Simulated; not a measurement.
# GW calculation, with input and output: BeS

BeS (2 atoms in the cell), computed with G0W0 on PBE, plane waves, PAW, no spin polarisation.

The structure was built on a prototype by a generator. The geometry comes from this level: r2SCAN (a point of a series of strains). It belongs to a series of runs on one base structure; here: shear_xy strain +2.0%.

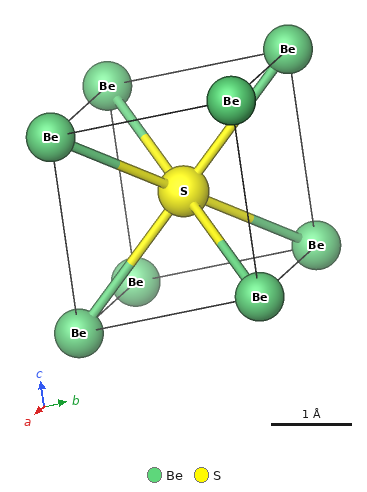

**Figure 1.** The input geometry (ball-and-stick view of the reduced cell, seen slightly off an axis). Near neighbours in the crystal (not all of them lie inside the picture): Be has 6 S at 2.32 Å; S has 6 Be at 2.32 Å.

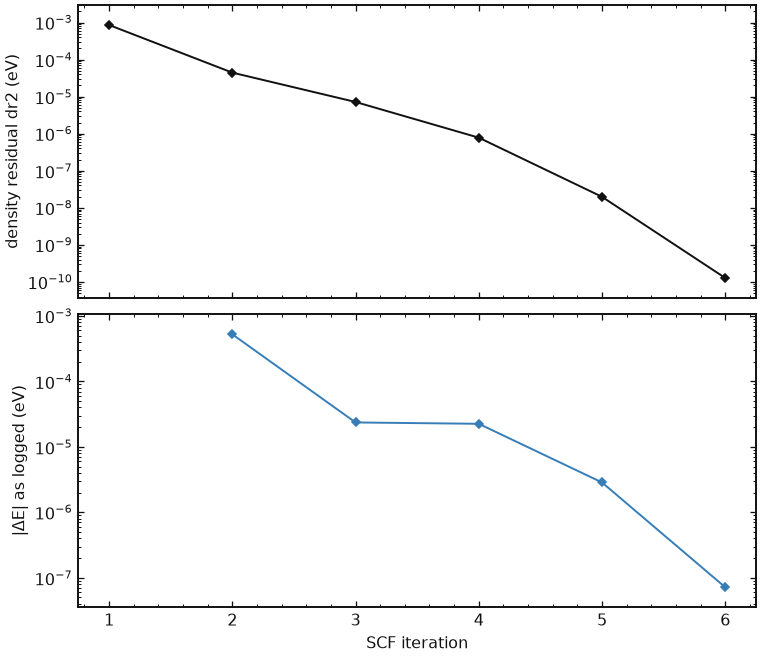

**Figure 2.** Convergence of the self-consistent field: density residual dr2 and size of the energy change against the SCF iteration. The residual falls at every step.

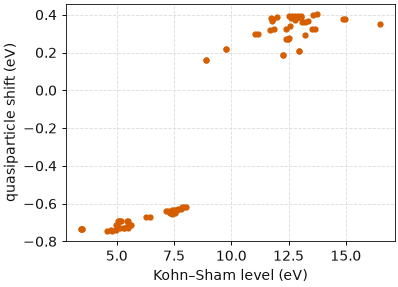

**Figure 3.** Quasiparticle corrections (linearised) against the Kohn–Sham levels, for the bands and k-points computed. On this mesh the gap goes from 0.85 to 1.63 eV.

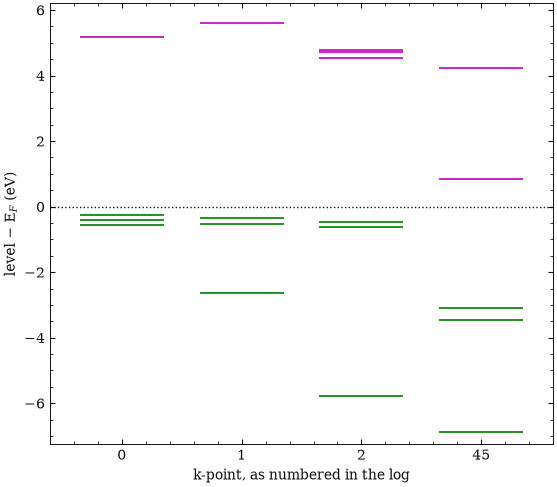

**Figure 4.** Kohn–Sham levels near the Fermi level (dotted) at the few k-points that the log prints; levels within 0.02 eV of each other stand side by side. Among these points the highest filled and lowest empty levels are 1.10 eV apart; the gap on the full mesh, 0.85 eV, has an edge at a point that isn't printed.

The input and output of the run follow.

The input:
```yaml
crystal:
  lattice:
    - [0.023172972, 2.3172971969, 2.3172971969]
    - [2.3172971969, 0.023172972, 2.3172971969]
    - [2.3404701689, 2.3404701689, 0.0]
  atoms:
    - { symbol: Be, position: [0.0, 0.0, 0.0] }
    - { symbol: S, position: [0.5, 0.5, 0.5] }
kpoints:
  mp_grid: { grid: [6, 6, 6] }
hamiltonian:
  xc: pbe
scf:
  occupations: { method: fixed }
gw:
  n_empty_bands: 103
  ecut_chi: 150
  qp_bands: [v2, c2]
  qp_kpoints: band_edges
  screening: { model: contour_deformation }
```

Command:
```bash
dft run input.yaml --threads 4 --pin off --max-ram 4608MiB --backend cpu --events-out ev --progress --plain --runs-dir out
```

Output:
```
Engine: dft, aarch64-unknown-linux-gnu
Pseudopotentials: kind: paw
Pseudopotential: Be, paw, valence charge 2, recommended cutoff 420 eV (normal), Be.paw
Pseudopotential: S, paw, valence charge 6, recommended cutoff 420 eV (normal), S.paw
Functional definition: PBE
  parameter kappa = 0.804
  parameter beta = 0.06672455060314922
  exchange = pbe_x(kappa = kappa, mu = beta*pi^2/3)
  correlation = pbe_c(beta = beta)
Crystal: 2 atoms, lattice volume = 24.885 Å³
Basis set: ecut = 420 eV, 527 PW (Γ)
Bands: 8, of which v1, the nominal top of the filled ones, is band 4 counted from 1 (3 counted from 0)
Symmetry: 8 space group operations
Space group: Immm (ITA 71), of the structure as read, at distance tolerance 2.9e-5 Å
k-points: 46 of 216
Non-local potential: Be, projectors of the file, l = 0: 2, l = 1: 2, l = 2: 1
Non-local potential: S, projectors of the file, l = 0: 2, l = 1: 2, l = 2: 2
PAW form: soft (Blöchl's): semilocal exchange-correlation on the pseudo side does not see the compensation charge
PAW one-centre angular grid: Be, 110 points (default); XC on 64 Gauss nodes
PAW one-centre angular grid: S, 110 points (default); XC on 64 Gauss nodes
Initial density: superposition of atomic densities (neutral atoms: chi_scale 0, normalization atom), corrected by the library's trained network
Initial wavefunctions: pseudopotential atomic-orbital guess
Functional: x = pbe(κ = 0.804, μ = 0.2195149727645171), c = pbe(β = 0.06672455060314922)
SCF iter   1: F=—  HF=-995.821367 eV  |F-HF|=—  |Δ(HF+E_count)|=         —  Δρ=1.66e-3  dr2=8.56e-4  ethr=1.77e-3  ⟨swp⟩=5.3  Hψ=2632  notcnv=0  defer=82
preconditioner: auto → none  [insulator: Δε(μ)=0.878 eV  Ē_g=12.595 eV  n_scr=0 (ndim 8)  ℏωp=21.1 eV  f_vac=0.000  ε∞_Penn≈3.8]
SCF iter   2: F=—  HF=-995.820843 eV  |F-HF|=—  |Δ(HF+E_count)|=   5.24e-4  Δρ=4.71e-4  dr2=4.44e-5  ethr=1.07e-5  ⟨swp⟩=2.4  Hψ=926  notcnv=0  defer=92
SCF iter   3: F=—  HF=-995.820867 eV  |F-HF|=—  |Δ(HF+E_count)|=   2.36e-5  Δρ=2.21e-4  dr2=7.17e-6  ethr=5.55e-7  ⟨swp⟩=2.1  Hψ=545  notcnv=0  defer=26
SCF iter   4: F=—  HF=-995.820889 eV  |F-HF|=—  |Δ(HF+E_count)|=   2.25e-5  Δρ=7.27e-5  dr2=7.81e-7  ethr=8.97e-8  ⟨swp⟩=2.0  Hψ=554  notcnv=0  defer=59
iter 5 did not close the SCF: its close was put off for the readings that it lacked (scf_convergence_deferred on its scf_iter line)
SCF iter   5: F=-995.820892 eV  HF=-995.820892 eV  |F-HF|=6.86e-8  |Δ(HF+E_count)|=   2.86e-6  Δρ=1.17e-5  dr2=1.98e-8  ethr=9.77e-9  ⟨swp⟩=2.7  Hψ=589  notcnv=0  defer=73
SCF iter   6: F=-995.820892 eV  HF=-995.820892 eV  |F-HF|=3.85e-10  |Δ(HF+E_count)|=   7.16e-8  Δρ=9.60e-7  dr2=1.28e-10  ethr=2.47e-10  ⟨swp⟩=3.2  Hψ=1938  notcnv=0
SCF 1 converged in 6 iterations: F = -995.820892 eV  dr2 = 1.28e-10
  greatest PAW one-centre occupation: 0.852 electrons in one spin orbital (limit 2), on the S atom at site 1 (counted from 0), in its partial waves of l = 0
NSCF: frozen V_eff on 46 k-points
G₀W₀ screening: q 1/46
G₀W₀ screening: q 2/46 (q-point 7)
G₀W₀ screening: q 3/46 (q-point 8)
G₀W₀ screening: q 4/46 (q-point 9)
G₀W₀ screening: q 5/46 (q-point 10)
G₀W₀ screening: q 6/46 (q-point 12)
G₀W₀ screening: q 7/46 (q-point 14)
G₀W₀ screening: q 8/46 (q-point 15)
G₀W₀ screening: q 9/46 (q-point 16)
G₀W₀ screening: q 10/46 (q-point 18)
G₀W₀ screening: q 11/46 (q-point 19)
G₀W₀ screening: q 12/46 (q-point 28)
G₀W₀ screening: q 13/46 (q-point 29)
G₀W₀ screening: q 14/46 (q-point 31)
G₀W₀ screening: q 15/46 (q-point 33)
G₀W₀ screening: q 16/46 (q-point 2)
G₀W₀ screening: q 17/46 (q-point 3)
G₀W₀ screening: q 18/46 (q-point 5)
G₀W₀ screening: q 19/46 (q-point 6)
G₀W₀ screening: q 20/46 (q-point 11)
G₀W₀ screening: q 21/46 (q-point 13)
G₀W₀ screening: q 22/46 (q-point 23)
G₀W₀ screening: q 23/46 (q-point 24)
G₀W₀ screening: q 24/46 (q-point 25)
G₀W₀ screening: q 25/46 (q-point 26)
G₀W₀ screening: q 26/46 (q-point 27)
G₀W₀ screening: q 27/46 (q-point 30)
G₀W₀ screening: q 28/46 (q-point 32)
G₀W₀ screening: q 29/46 (q-point 34)
G₀W₀ screening: q 30/46 (q-point 35)
G₀W₀ screening: q 31/46 (q-point 36)
G₀W₀ screening: q 32/46 (q-point 37)
G₀W₀ screening: q 33/46 (q-point 39)
G₀W₀ screening: q 34/46 (q-point 42)
G₀W₀ screening: q 35/46 (q-point 43)
G₀W₀ screening: q 36/46 (q-point 44)
G₀W₀ screening: q 37/46 (q-point 4)
G₀W₀ screening: q 38/46 (q-point 17)
G₀W₀ screening: q 39/46 (q-point 20)
G₀W₀ screening: q 40/46 (q-point 21)
G₀W₀ screening: q 41/46 (q-point 22)
G₀W₀ screening: q 42/46 (q-point 38)
G₀W₀ screening: q 43/46 (q-point 40)
G₀W₀ screening: q 44/46 (q-point 41)
G₀W₀ screening: q 45/46
G₀W₀ screening: q 46/46
G₀W₀ self-energy: k 1/22
G₀W₀ self-energy: k 2/22
G₀W₀ self-energy: k 3/22
G₀W₀ self-energy: k 4/22
G₀W₀ self-energy: k 5/22
G₀W₀ self-energy: k 6/22
G₀W₀ self-energy: k 7/22
G₀W₀ self-energy: k 8/22
G₀W₀ self-energy: k 9/22
G₀W₀ self-energy: k 10/22
G₀W₀ self-energy: k 11/22
G₀W₀ self-energy: k 12/22
G₀W₀ self-energy: k 13/22
G₀W₀ self-energy: k 14/22
G₀W₀ self-energy: k 15/22
G₀W₀ self-energy: k 16/22
G₀W₀ self-energy: k 17/22
G₀W₀ self-energy: k 18/22
G₀W₀ self-energy: k 19/22
G₀W₀ self-energy: k 20/22
G₀W₀ self-energy: k 21/22
G₀W₀ self-energy: k 22/22
NSCF: frozen V_eff on 1 k-points
NSCF: frozen V_eff on 1 k-points
NSCF: frozen V_eff on 1 k-points
NSCF: frozen V_eff on 1 k-points
SCF converged after 6 iterations
Free energy (F): -995.820892 eV
Harris-Foulkes:  -995.820892 eV  (|F-HF|=3.85e-10)
Internal energy: -995.820892 eV  (E = F + TS)
E sigma→0 (E₀):  -995.820892 eV
Fermi energy:    8.043596 eV
--- Per-component energies (eV) ---
  E_band       = 17.162550
  E_kinetic    = 127.419243
  E_local      = -78.666002  (includes V_loc(G=0)·N_el)
  E_nonlocal   = 32.185408
  E_hartree    = 25.561294
  E_xc         = -117.144059
  E_vxc        = -108.737733  (∫ρ·V_xc dr)
  E_paw        = -659.633687  (= ΣΔE_a)
  E_vpaw       = -6.160967  (= ΣTr[D̂ρ^β])
  E_aug_tail   = 0.000001  (compensation charges beyond the density's cutoff)
  E_ewald      = -325.543091
  E_smearing   = -0.000000  (= −TS)
  E_closure    = 0.000000  (closes the sum)
  Σ components = -995.820892   (vs F -995.820892, Δ=0.00e0)
--- Band table (eV; the first three rows and the last of 46) ---
  k-point 0: bands = ["-7.1491", "7.4935", "7.6385", "7.7934", "13.2061", "16.4827", "16.7008", "16.8949"]
  k-point 1: bands = ["-6.7523", "5.4098", "7.5088", "7.6873", "13.6506", "14.9555", "14.9997", "16.5203"]
  k-point 2: bands = ["-5.7154", "2.2563", "7.4366", "7.5641", "12.5717", "12.7674", "12.8198", "18.0174"]
  k-point 45: bands = ["-3.8498", "1.1677", "4.5883", "4.9560", "8.8955", "12.2718", "19.6556", "19.7620"]
--- G₀W₀: contour deformation, 7 samples at zero and on the imaginary axis and 2 off it, 216 q-points, 103 empty bands' worth ---
  eigenvalues of the whole cell's RPA ε∞ on this k-mesh (on a slab, of 1 + 4πα/V) = 9.6112, 9.6150, 9.6219; static W/v taken at q = 0 is 0.103993
  gw.qp_kpoints: band_edges: 22 of 46 stored k-points solved, in 1 pass; an edge of the gap read off the rows below is read off those points alone
    valence top: of the k-points left out ik 22 came nearest to being solved in a further pass, in band 4 (counted from 1, as in the quasiparticle table): it holds the edge there only if its correction is more favourable than any solved in that band by at least 0.687 eV; those differ by 0.122 eV
    conduction bottom: of the k-points left out ik 42 came nearest to being solved in a further pass, in band 5 (counted from 1, as in the quasiparticle table): it holds the edge there only if its correction is more favourable than any solved in that band by at least 0.879 eV; those differ by 0.229 eV
    ik  band        ε_KS         Σx   Σc(E_QP)       V_xc       Z   E_QP_lin       E_QP  E_QP is
     0     3      7.6385   -18.1011     1.8165   -15.6566  0.7729     7.0072     7.0105  root
     0     4      7.7934   -18.1560     1.7958   -15.7358  0.7731     7.1658     7.1690  root
     0     5     13.2061    -9.5101    -5.1705   -14.9735  0.7690    13.5002    13.4990  root
     0     6     16.4827    -5.6203    -5.2152   -11.1831  0.7836    16.8318    16.8303  root
     1     3      7.5088   -18.0178     1.8022   -15.5858  0.7733     6.8755     6.8790  root
     1     4      7.6873   -18.0910     1.7845   -15.6795  0.7735     7.0570     7.0603  root
     1     5     13.6506    -7.9073    -5.1566   -13.3890  0.7753    13.9769    13.9757  root
     1     6     14.9555    -5.7221    -5.5820   -11.6781  0.7588    15.3312    15.3295  root
     2     3      7.4366   -18.0890     1.7751   -15.6776  0.7744     6.7968     6.8003  root
     2     4      7.5641   -18.1604     1.7782   -15.7459  0.7743     6.9243     6.9278  root
     2     5     12.5717    -6.8884    -4.8038   -12.0309  0.7880    12.9116    12.9104  root
     2     6     12.7674    -6.2921    -4.8816   -11.5451  0.7815    13.1404    13.1388  root
     3     3      7.4521   -18.2775     1.7824   -15.8493  0.7750     6.8027     6.8063  root
     3     4      7.5487   -18.3296     1.7933   -15.8900  0.7748     6.8989     6.9025  root
     3     5     11.8414    -6.0046    -4.6465   -11.0266  0.7862    12.2183    12.2169  root
     3     6     12.0076    -5.8223    -4.7081   -10.9160  0.7843    12.3947    12.3932  root
     4     3      7.3995   -17.9753     1.8147   -15.5291  0.7731     6.7645     6.7680  root
     4     4      7.5713   -18.0444     1.7979   -15.6172  0.7733     6.9386     6.9420  root
     4     5     13.5173    -7.8387    -5.1190   -13.2800  0.7763    13.8408    13.8396  root
     4     6     14.8889    -5.7488    -5.5627   -11.6859  0.7587    15.2649    15.2632  root
     7     3      5.5082   -17.3319     2.3057   -14.3387  0.7599     4.8145     4.8206  root
     7     4      6.4480   -17.4819     2.0233   -14.7918  0.7686     5.7767     5.7812  root
     7     5     11.1838    -6.6368    -4.4869   -11.4233  0.7878    11.4843    11.4834  root
     7     6     13.7232    -6.5687    -5.1531   -12.1211  0.7665    14.1245    14.1225  root
     8     3      5.0319   -17.3053     2.5487   -14.0483  0.7531     4.3166     4.3237  root
     8     4      7.2582   -17.8630     1.7630   -15.4654  0.7747     6.6199     6.6235  root
     8     5     11.8728    -6.4926    -4.6760   -11.4913  0.7861    12.1967    12.1955  root
     8     6     12.6700    -6.2170    -4.9273   -11.5367  0.7748    13.0641    13.0624  root
     9     3      5.5627   -17.1855     2.4052   -14.0745  0.7587     4.8504     4.8569  root
     9     4      7.9327   -18.4666     1.6628   -16.1893  0.7763     7.3153     7.3183  root
     9     5     12.9050    -5.4551    -5.1140   -10.9587  0.7723    13.2966    13.2946  root
     9     6     13.2233    -6.2384    -5.0861   -11.6867  0.7780    13.5872    13.5855  root
    10     3      7.3139   -18.0422     1.7862   -15.6176  0.7741     6.6719     6.6755  root
    10     4      7.4322   -18.1106     1.7903   -15.6816  0.7741     6.7899     6.7935  root
    10     5     12.4053    -7.0800    -4.7607   -12.1645  0.7905    12.7302    12.7291  root
    10     6     12.5859    -5.9937    -4.8547   -11.2319  0.7797    12.9710    12.9693  root
    12     3      5.3111   -17.4468     2.5254   -14.2004  0.7560     4.5833     4.5900  root
    12     4      5.3117   -17.4458     2.5245   -14.2000  0.7559     4.5837     4.5904  root
    12     5      9.7760    -7.3705    -4.1374   -11.7280  0.7884     9.9965     9.9961  root
    12     6     12.9539    -5.4703    -4.5485   -10.2268  0.8051    13.1623    13.1619  root
    16     3      7.3274   -18.2389     1.7938   -15.7968  0.7748     6.6754     6.6791  root
    16     4      7.4148   -18.2899     1.8061   -15.8347  0.7746     6.7620     6.7657  root
    16     5     11.7142    -5.9166    -4.6206   -10.9174  0.7861    12.0958    12.0944  root
    16     6     11.7855    -6.2015    -4.6446   -11.2093  0.7879    12.1499    12.1486  root
    19     3      4.7696   -17.4414     2.7063   -14.0006  0.7510     4.0275     4.0352  root
    19     4      4.7707   -17.4414     2.7058   -14.0008  0.7510     4.0284     4.0358  root
    19     5      8.9086    -8.1224    -3.8613   -12.1453  0.7891     9.0704     9.0702  root
    19     6     12.2570    -5.5378    -4.4273   -10.1525  0.8080    12.4446    12.4443  root
    21     3      5.5035   -17.1529     2.4224   -14.0235  0.7582     4.7900     4.7965  root
    21     4      8.0436   -18.5126     1.6616   -16.2379  0.7763     7.4275     7.4304  root
    21     5     13.0411    -5.4099    -5.1571   -10.9567  0.7708    13.4327    13.4308  root
    21     6     13.3602    -6.2599    -5.1086   -11.7330  0.7772    13.7264    13.7248  root
    27     3      3.4911   -17.3217     3.1809   -13.4127  0.7354     2.7558     2.7631  root
    27     4      5.1685   -16.8535     2.3495   -13.8165  0.7562     4.4750     4.4810  root
    27     5     12.5312    -8.6816    -4.6645   -13.6206  0.7686    12.8067    12.8057  root
    27     6     13.0400    -5.9514    -5.1640   -11.5039  0.7729    13.4305    13.4285  root
    29     3      5.4421   -17.2955     2.3114   -14.2959  0.7595     4.7478     4.7539  root
    29     4      6.2811   -17.4325     2.0402   -14.7240  0.7680     5.6081     5.6127  root
    29     5     11.0184    -6.6141    -4.4550   -11.3646  0.7887    11.3147    11.3139  root
    29     6     13.5757    -6.5986    -5.1138   -12.1114  0.7678    13.9769    13.9747  root
    32     3      3.4280   -17.2938     3.1973   -13.3685  0.7346     2.6925     2.6999  root
    32     4      5.0678   -16.8265     2.3467   -13.7921  0.7562     4.3742     4.3802  root
    32     5     12.3800    -8.5864    -4.6351   -13.4921  0.7702    12.6514    12.6505  root
    32     6     12.8067    -6.0100    -5.0901   -11.4822  0.7751    13.1906    13.1888  root
    33     3      4.9680   -17.2747     2.5528   -14.0134  0.7528     4.2525     4.2594  root
    33     4      7.1285   -17.8129     1.7663   -15.4107  0.7746     6.4890     6.4926  root
    33     5     11.7054    -6.4680    -4.6464   -11.4335  0.7870    12.0255    12.0244  root
    33     6     12.4979    -6.2625    -4.8776   -11.5305  0.7757    12.8899    12.8883  root
    34     3      3.4532   -17.2465     3.1612   -13.3574  0.7357     2.7178     2.7253  root
    34     4      5.0850   -16.8449     2.3631   -13.7936  0.7558     4.3907     4.3968  root
    34     5     12.4549    -8.6891    -4.6424   -13.6040  0.7692    12.7284    12.7275  root
    34     6     12.9402    -5.9443    -5.1375   -11.4687  0.7740    13.3289    13.3270  root
    37     3      5.6050   -17.1928     2.3862   -14.1016  0.7593     4.8935     4.9000  root
    37     4      7.8291   -18.4245     1.6624   -16.1468  0.7763     7.2108     7.2138  root
    37     5     12.7811    -5.5015    -5.0735   -10.9646  0.7736    13.1725    13.1707  root
    37     6     13.0912    -6.2160    -5.0657   -11.6414  0.7785    13.4526    13.4509  root
    38     3      3.4697   -17.3734     3.2186   -13.4268  0.7343     2.7346     2.7416  root
    38     4      5.1491   -16.8307     2.3300   -13.8134  0.7568     4.4558     4.4618  root
    38     5     12.4697    -8.6454    -4.6505   -13.5670  0.7692    12.7417    12.7408  root
    38     6     12.9021    -5.9522    -5.1215   -11.4591  0.7745    13.2894    13.2876  root
    39     3      5.1339   -17.4186     2.5568   -14.1395  0.7550     4.4048     4.4116  root
    39     4      5.4939   -17.4754     2.4927   -14.2629  0.7572     4.7673     4.7741  root
    39     5      9.7638    -7.3627    -4.1357   -11.7180  0.7885     9.9838     9.9835  root
    39     6     12.9655    -5.4796    -4.5497   -10.2381  0.8050    13.1747    13.1743  root
    45     3      4.5883   -17.4180     2.7386   -13.9438  0.7500     3.8454     3.8527  root
    45     4      4.9560   -17.4666     2.6740   -14.0588  0.7519     4.2150     4.2222  root
    45     5      8.8955    -8.1118    -3.8596   -12.1325  0.7892     9.0568     9.0565  root
    45     6     12.2718    -5.5502    -4.4288   -10.1670  0.8079    12.4601    12.4598  root
```

Results in brief:

| quantity | value |
| --- | --- |
| outcome | converged |
| space group (tolerance 0.01 Å) | Immm (71) |
| electrons treated | 8 |
| free energy | −995.8209 eV |
| Fermi energy | 8.044 eV |
| gap on the k-point mesh | 0.85 eV |
| quasiparticle gap on the mesh | 1.63 eV |
| hardware | 4 threads of Arm Neoverse N1, 24 GiB of memory available, shared host |
| wall time | 65 s (CPU time 3.7 min) |
| peak memory | 0.42 GiB |

Notes:

The GW levels are not extrapolated in basis or mesh.
